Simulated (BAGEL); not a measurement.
# SeCl2O (SeOCl2): RI-MP2/aug-cc-pVDZ (density fitting with qzvpp-jkfit)

Aim: the energy change on altering one bond length of SeCl2O (SeOCl2) at RI-MP2/aug-cc-pVDZ (density fitting with qzvpp-jkfit), from 2 runs. 

The results are computed with BAGEL 1.2.2.

1 further run of the same task is left out (it didn't finish).

**1. The structure to begin with**

SeCl2O: 4 atoms, total charge 0, spin state singlet. As SMILES, `O=[Se](Cl)Cl`. The shape comes from GFN2-xTB, which is rough for such elements, and wasn't checked as a minimum.

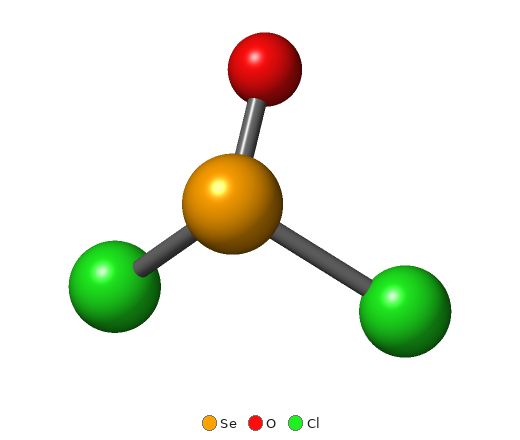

Viewed from a chosen angle; selenium orange, oxygen red, chlorine green.

**2. A single-point energy at RI-MP2/aug-cc-pVDZ (density fitting with qzvpp-jkfit)**

mp2.json reads:

```json
{ "bagel": [

{
  "title": "molecule",
  "basis": "aug-cc-pvdz.json",
  "df_basis": "qzvpp-jkfit",
  "angstrom": true,
  "geometry": [
    { "atom": "Se", "xyz": [    0.140970,    0.002270,    0.669150 ] },
    { "atom": "O", "xyz": [    1.567010,   -0.027030,    0.025800 ] },
    { "atom": "Cl", "xyz": [   -0.825430,    1.655300,   -0.359070 ] },
    { "atom": "Cl", "xyz": [   -0.882540,   -1.630550,   -0.335880 ] }
  ]
},
{
  "title": "hf",
  "charge": 0
},
{
  "title": "mp2",
  "charge": 0,
  "ncore": 20
}

]}
```

The basis set aug-cc-pVDZ is read from a file made from the Basis Set Exchange's data (not shown).

The run is started by

```console
$ BAGEL_NUM_THREADS=1 BAGEL mp2.json > mp2.out
```

Output:

```text
* using 1 threads per process

  ===============================================================
  ===============================================================

  *** Geometry ***

  { "atom" : "Se", "xyz" : [      0.266395,      0.004290,      1.264510 ] },
  { "atom" : "O", "xyz" : [      2.961220,     -0.051079,      0.048755 ] },
  { "atom" : "Cl", "xyz" : [     -1.559837,      3.128064,     -0.678544 ] },
  { "atom" : "Cl", "xyz" : [     -1.667759,     -3.081293,     -0.634721 ] },

  Number of auxiliary basis functions:      599

  Since a DF basis is specified, we compute 2- and 3-index integrals:
    o Being stored without compression. Storage requirement is 0.061 GB

  Number of basis functions:      113
  Number of electrons      :       76

    * METHOD: MOLECULE                             0.38

  *** RHF ***

  === Nuclear Repulsion ===
   468.7758272056

      * DIIS with orbital gradients will be used.

  === RHF iteration (aug-cc-pvdz.json) ===
      0      -3393.37397860          0.01444244           0.17
      1      -3393.42477188          0.01594331           0.17
      2      -3393.62915562          0.00182222           0.17
      3      -3393.63340409          0.00082321           0.17
      4      -3393.63486717          0.00029503           0.17
      5      -3393.63505386          0.00012680           0.17
      6      -3393.63511101          0.00004871           0.17
      7      -3393.63511866          0.00001375           0.17
      8      -3393.63511902          0.00000852           0.17
      9      -3393.63511913          0.00000287           0.17
     10      -3393.63511915          0.00000141           0.17
     11      -3393.63511915          0.00000060           0.17
     12      -3393.63511915          0.00000023           0.17
     13      -3393.63511915          0.00000009           0.17
     14      -3393.63511915          0.00000004           0.17
     15      -3393.63511915          0.00000002           0.17
     16      -3393.63511915          0.00000001           0.17
    * SCF iteration converged.

    * Permanent dipole moment:
           (    0.660172,    -0.017401,    -0.837089) a.u.

    * METHOD: HF                                   3.15

  *** RHF ***

  === Nuclear Repulsion ===
   468.7758272056

      * DIIS with orbital gradients will be used.

  === RHF iteration (aug-cc-pvdz.json) ===
      0      -3393.63511915          0.00000000           0.16
    * SCF iteration converged.

    * Permanent dipole moment:
           (    0.660171,    -0.017401,    -0.837090) a.u.

  === DF-MP2 calculation ===

    * freezing 20 orbitals
    * 3-index integral transformation done
    * assembly done

      MP2 correlation energy:   -0.6593219172      0.09

      MP2 total energy:       -3394.2944410711

    * METHOD: MP2                                  0.43

  ===============================================================
```

It took 4.2 s on 1 thread of Arm Neoverse V2, shared host; peak memory 0.21 GiB.

**3. The distorted shape**

mp2.json reads:

```json
{ "bagel": [

{
  "title": "molecule",
  "basis": "aug-cc-pvdz.json",
  "df_basis": "qzvpp-jkfit",
  "angstrom": "true",
  "geometry": [
    { "atom": "Se", "xyz": [       0.652710,       0.818656,       1.171650 ] },
    { "atom": "O", "xyz": [       2.078750,       0.789356,       0.528300 ] },
    { "atom": "Cl", "xyz": [      -0.313690,       2.471686,       0.143430 ] },
    { "atom": "Cl", "xyz": [      -0.882540,      -1.630550,      -0.335880 ] }
  ]
},

{
  "title": "hf",
  "charge": 0
},

{
  "title": "mp2",
  "charge": 0,
  "ncore": 20
}

]}
```

The basis set aug-cc-pVDZ is read from a file made from the Basis Set Exchange's data (not shown).

The run is started by

```console
$ BAGEL_NUM_THREADS=1 BAGEL mp2.json > mp2.out
```

Output:

```text
* using 1 threads per process

  ===============================================================
  ===============================================================

  *** Geometry ***

  { "atom" : "Se", "xyz" : [      1.233443,      1.547036,      2.214098 ] },
  { "atom" : "O", "xyz" : [      3.928268,      1.491667,      0.998342 ] },
  { "atom" : "Cl", "xyz" : [     -0.592788,      4.670810,      0.271043 ] },
  { "atom" : "Cl", "xyz" : [     -1.667759,     -3.081293,     -0.634721 ] },

  Number of auxiliary basis functions:      599

  Since a DF basis is specified, we compute 2- and 3-index integrals:
    o Being stored without compression. Storage requirement is 0.061 GB

  Number of basis functions:      113
  Number of electrons      :       76

    * METHOD: MOLECULE                             0.37

  *** RHF ***

  === Nuclear Repulsion ===
   405.9742048605

      * DIIS with orbital gradients will be used.

  === RHF iteration (aug-cc-pvdz.json) ===
      0      -3393.20048012          0.01618669           0.17
      1      -3393.22234231          0.01875945           0.17
      2      -3393.54299417          0.00150328           0.17
      3      -3393.54692412          0.00073539           0.17
      4      -3393.54808866          0.00043767           0.17
      5      -3393.54846167          0.00018343           0.17
      6      -3393.54859192          0.00008977           0.17
      7      -3393.54862749          0.00003622           0.17
      8      -3393.54863190          0.00002443           0.17
      9      -3393.54863400          0.00001285           0.17
     10      -3393.54863464          0.00000597           0.17
     11      -3393.54863482          0.00000363           0.17
     12      -3393.54863487          0.00000196           0.17
     13      -3393.54863487          0.00000095           0.17
     14      -3393.54863488          0.00000058           0.17
     15      -3393.54863488          0.00000037           0.17
     16      -3393.54863488          0.00000017           0.17
     17      -3393.54863488          0.00000009           0.17
     18      -3393.54863488          0.00000005           0.17
     19      -3393.54863488          0.00000003           0.17
     20      -3393.54863488          0.00000002           0.17
     21      -3393.54863488          0.00000001           0.17
    * SCF iteration converged.

    * Permanent dipole moment:
           (   -0.617521,    -2.149985,    -1.714225) a.u.

    * METHOD: HF                                   3.97

  *** RHF ***

  === Nuclear Repulsion ===
   405.9742048605

      * DIIS with orbital gradients will be used.

  === RHF iteration (aug-cc-pvdz.json) ===
      0      -3393.54863488          0.00000001           0.16
    * SCF iteration converged.

    * Permanent dipole moment:
           (   -0.617520,    -2.149984,    -1.714224) a.u.

  === DF-MP2 calculation ===

    * freezing 20 orbitals
    * 3-index integral transformation done
    * assembly done

      MP2 correlation energy:   -0.6888959467      0.09

      MP2 total energy:       -3394.2375308278

    * METHOD: MP2                                  0.43

  ===============================================================
```

Wall time 5.1 s (1 thread of Arm Neoverse V2, shared host); peak memory 0.21 GiB.

**4. Results**

At RI-MP2/aug-cc-pVDZ (density fitting with qzvpp-jkfit), 20 core orbitals frozen:

```
                                                           quantity           value
                                          first shape: total energy  -3394.29444 Eh
          first shape: correlation energy (20 core orbitals frozen)      -659.3 mEh
                                      distorted shape: total energy  -3394.23753 Eh
      distorted shape: correlation energy (20 core orbitals frozen)      -688.9 mEh
energy change with the Se1–Cl4 bond stretched from 2.173 to 3.260 Å        1.549 eV
```

**Reading.** One bond (distorted shape) is far stretched, which a spin-restricted single reference describes badly; perturbation theory on it can break down and give far too much correlation. With the Se1–Cl4 bond stretched from 2.173 to 3.260 Å the energy rises by 1.55 eV (149 kJ/mol). The first shape isn't relaxed at this level, so the change isn't measured from a minimum. A restricted reference can't describe the breaking bond well at this length.
